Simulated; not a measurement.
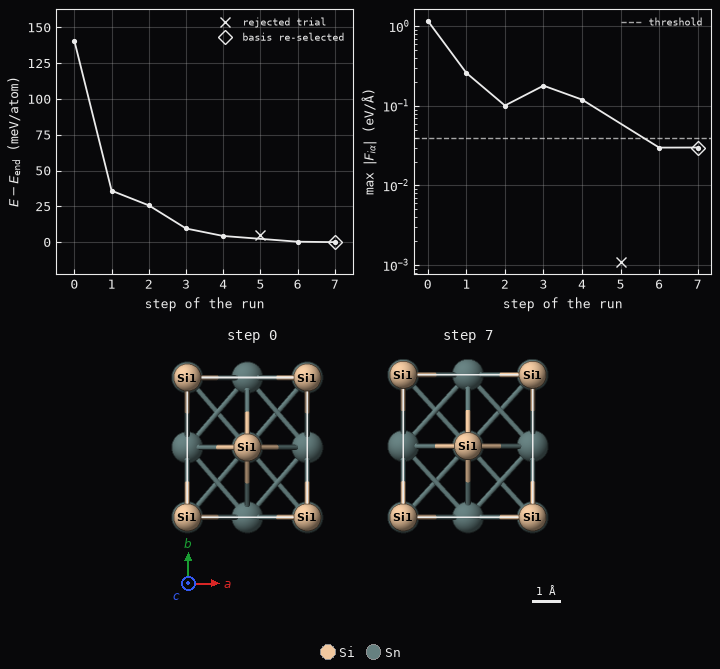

First and last geometry of a relaxation of crystalline SiSn$_{2}$ (a generated structure, set up in Fmmm) (coarse preliminary run), with the history of the run. The picture is a ball-and-stick view of the conventional cell (4 times the calculation's cell), seen along the c axis. Lengths and directions refer to the drawn axes.

Theory: DFT PBE, scalar-relativistic, plane waves, PAW.

Input file:
```yaml
crystal:
  lattice:
    - [0.0, 2.5273127, 6.50698862]
    - [2.16899621, 0.0, 6.50698862]
    - [2.16899621, 2.5273127, 0.0]
  atoms:
    - { symbol: Si, position: [0.0, 0.0, 0.0] }
    - { symbol: Sn, position: [0.33333333, 0.33333333, 0.66666667] }
    - { symbol: Sn, position: [0.66666667, 0.66666667, 0.33333333] }
basis:
  ecutwfc: 420
kpoints:
  mp_grid: { grid: [6, 6, 6] }
hamiltonian:
  xc: pbe
scf:
  occupations: { method: gaussian, width: 0.1 }
  lower_state_search: "off"
output:
  forces: true
  stress: true
  eigenvalues: true
relax:
  adjacent_minimum: "off"
  f_tol: 0.04
  max_steps: 70
  cell: { stress_tol: 0.4 }
```

Command:
```bash
dft run input.yaml --threads 1 --pin off --max-ram 2560MiB --backend cpu --events-out ev --progress --plain --runs-dir out
```

What do the curves and the structures tell?

Answer. It converged. After 5 accepted moves (7 points after the start) the energy has fallen by 141 meV per atom. Largest force component: 1.2 eV/Å at the start, 0.03 eV/Å at the end. Pressure: 1.10 GPa at the start and −0.09 GPa at the end. The line search rejected the trial step at point 5 of the run, counted from 0. The SCF was repeated once at an unchanged geometry on a basis and grid sized afresh for the cell, which shifted the energy by 0.3 meV per atom at most. The largest moves relative to the cell, 0.33 Å, are those of Sn2 and Sn3. Sn3 goes along −c. Si stays in place. The volume changes by +2.0 %, with a 4.338 → 4.673 Å (+7.7 %), b 5.055 → 5.152 Å (+1.9 %), c 13.014 → 12.087 Å (−7.1 %). Some distances before and after: Sn2–Sn3 3.067 → 3.558 Å, Sn2–Sn3 (another image) 3.330 → 3.719 Å, Si1–Sn2 3.330 → 3.076 Å, Si1–Sn2 (another image) 3.067 → 2.878 Å. Bond angles that change, for instance: Si1–Sn3–Si1 90.0° → 108.6°, Sn2–Si1–Sn3 90.0° → 71.4°, Sn2–Si1–Sn2 90.0° → 108.6°. The space group stays Fmmm (No. 69).

```csv
step,"E − E(0), meV/atom","largest force component, eV/Å","pressure, GPa","volume, Å³/atom",note
0,0.00,1.1703,1.10,23.780,
1,-104.64,0.2593,-0.62,24.201,
2,-114.90,0.1010,0.58,23.746,
3,-131.04,0.1794,2.82,23.204,
4,-136.28,0.1198,0.47,23.926,
5,-135.93,0.0011,-1.05,24.746,rejected
6,-140.28,0.0299,-0.09,24.249,
7,-140.58,0.0300,-0.09,24.249,"same geometry, new basis"
```

Cost: the PBE cell relaxation behind this (3 atoms in its input) needed 78 s of wall time on one thread of Intel Xeon at 2.5 GHz (Skylake/Cascade Lake), with a peak memory of 0.41 GiB. The host was shared, so the time is rough. The program was a development build.
